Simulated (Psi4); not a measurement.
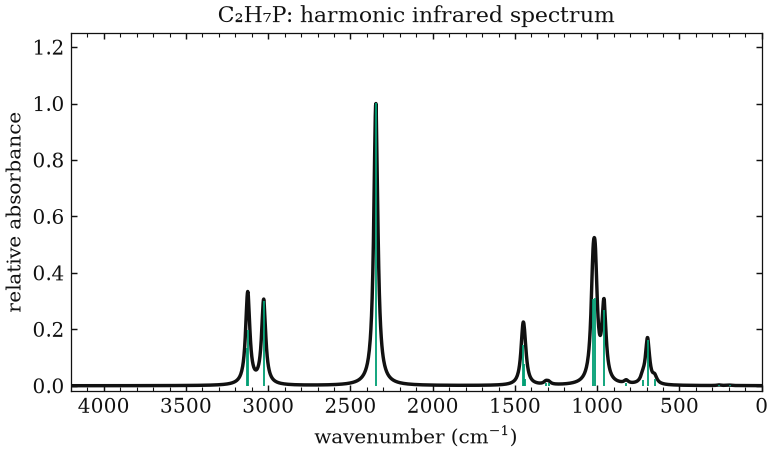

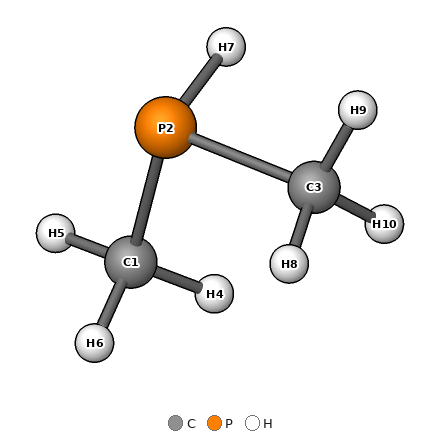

Infrared spectrum of C₂H₇P (dimethylphosphine), SMILES CPC. Unscaled harmonic wavenumbers and double-harmonic intensities, B3LYP/def2-SVP in Psi4 1.11, at a geometry relaxed at this level, isolated molecule. Modes within 2 cm⁻¹ of each other count as one line, with their intensities summed. Lorentzian lines of 30 cm⁻¹ full width. Close modes add up in the curve.

### Which is the highest mode?

3127.3 cm⁻¹ (13.9 km/mol).

### Which lines are the most intense?

2346.0 cm⁻¹ (102.4 km/mol), 1011.5 cm⁻¹ (31.9 km/mol) and 1025.5 cm⁻¹ (31.4 km/mol).

### List the modes.

```csv
cm⁻¹,km/mol
185.4,0.0
193.6,0.2
258.4,0.2
650.5,2.4
694.3,16.6
723.4 (×2),2.0
823.8,1.2
959.0,27.6
1011.5,31.9
1025.5,31.4
1295.7,0.9
1312.6,1.0
1438.9,2.6
1444.5,7.8
1452.2 (×2),14.7
2346.0,102.4
3027.6 (×2),30.6
3122.7 (×2),20.3
3127.3 (×2),13.9
```

Note: double-zeta basis.

The Psi4 run behind this (10 atoms in its input) took 4.7 min of wall time on one thread of Intel Xeon 6975P-C (Granite Rapids). Command: `psi4 job.inp job.out -n 1`. The host was shared, so the time is rough.
